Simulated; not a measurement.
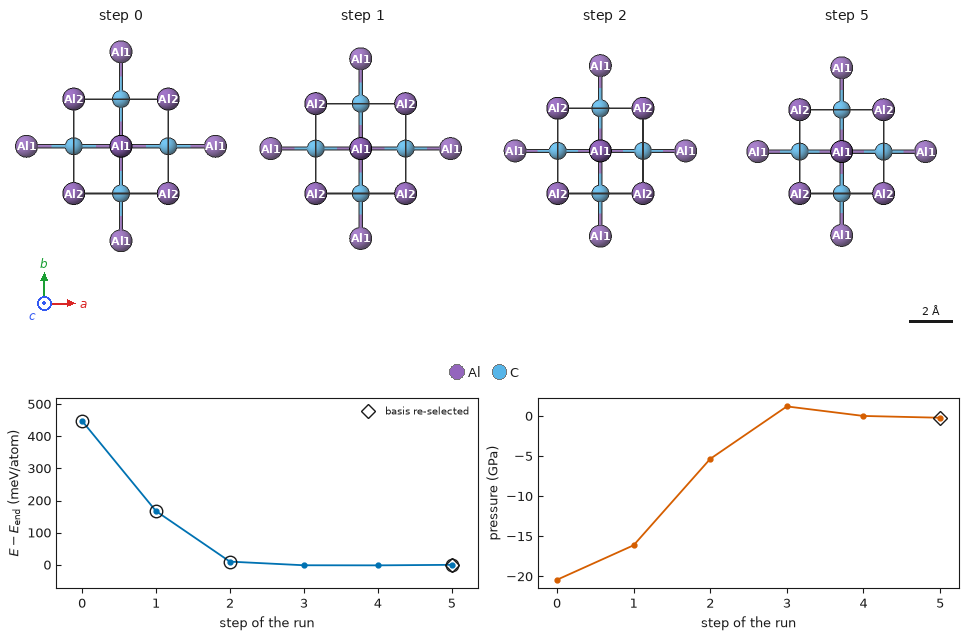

Frames of a relaxation of a crystal of Al2C3 (a generated structure, set up in Pm-3m) (coarse preliminary run), marked on the history of the run. Style: ball-and-stick. Shown: the cell of the calculation, along the c axis.

Computed with DFT PBE, scalar-relativistic, plane waves, PAW. Set-up: plane-wave cutoff 420 eV; k-point mesh 4 × 4 × 4; occupations gaussian; smearing width 0.1 eV; no spin polarisation; cell and atoms relaxed; force threshold 0.04 eV/Å; at most 70 steps.

Describe the path.

Answer. No atom moves by more than 0.005 Å relative to the cell. The drawn cell changes as follows: a = b = c 4.404 → 3.908 Å (−11.3 %); the volume changes by −30.1 %. Among the contacts that change: Al–C 2.202 → 1.954 Å. The space group stays Pm-3m (No. 221). The energy falls by 448 meV per atom in 4 accepted moves (5 points after the start). All forces vanish by symmetry, so only the cell relaxes. The pressure goes from −20.42 to −0.22 GPa. The SCF was repeated once at an unchanged geometry on a basis and grid sized afresh for the cell, which shifted the energy by 1.6 meV per atom at most. The run took 9.4 s on 1 thread of Intel(R) Xeon(R) Processor @ 2.70GHz, on a shared host, peak memory 0.33 GiB. Energy changes below include the shifts from bases selected anew. From step 0 to 1: volume −13.9 %, energy −281 meV per atom. From step 1 to 2: volume −14.6 %, energy −157 meV per atom. From step 2 to 5: volume −4.9 %, energy −10.0 meV per atom.

```tsv
step	E − E(0), meV/atom	pressure, GPa	volume, Å³/atom	note
0	0.00	-20.42	17.086	
1	-280.58	-16.12	14.707	
2	-437.70	-5.35	12.560	
3	-449.03	1.19	11.822	
4	-449.30	0.00	11.941	
5	-447.68	-0.22	11.941	same geometry, new basis
```
